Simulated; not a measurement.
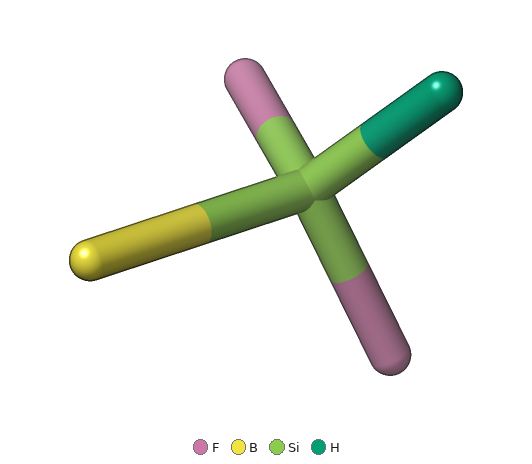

Computed geometry: PBE0-D4/def2-TZVP optimisation. No frequency run is at hand to confirm it as a minimum. Method: RKS PBE0-D4/def2-TZVPP.

Give the HOMO–LUMO gap at this level.

Answer. 3.25 eV.

Give the HOMO energy (Kohn–Sham orbital) at this level.

Answer. −6.53 eV.

Time and hardware: the PBE0-D4/def2-TZVPP run behind this (5 atoms in its input) took 2.7 s of wall time on 2 threads of Arm Neoverse V1. The host was shared, and the program was a development build.
